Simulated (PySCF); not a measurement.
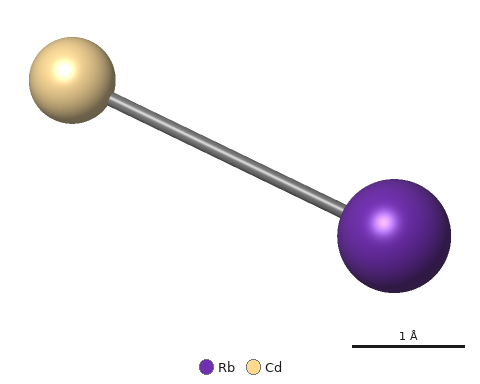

A diatomic species, drawn at its r2SCAN0/STO-3G (UKS) bond length. The species is neutral and a spin doublet. Singly occupied orbitals: σ↑. Program: PySCF 2.14.0; non-relativistic.

Give the equilibrium distance, the harmonic wavenumber and the dissociation energy to ground-configuration atoms with MP2/STO-3G (ROHF); r2SCAN0/STO-3G (UKS).

The species is CdRb.

| level | r_e (Å) | ω_e (cm⁻¹) | D_e (eV) |
| --- | --- | --- | --- |
| MP2/STO-3G (ROHF) | 3.365 | 116 | 0.48 |
| r2SCAN0/STO-3G (UKS) | 3.251 | 135 | 0.84 |
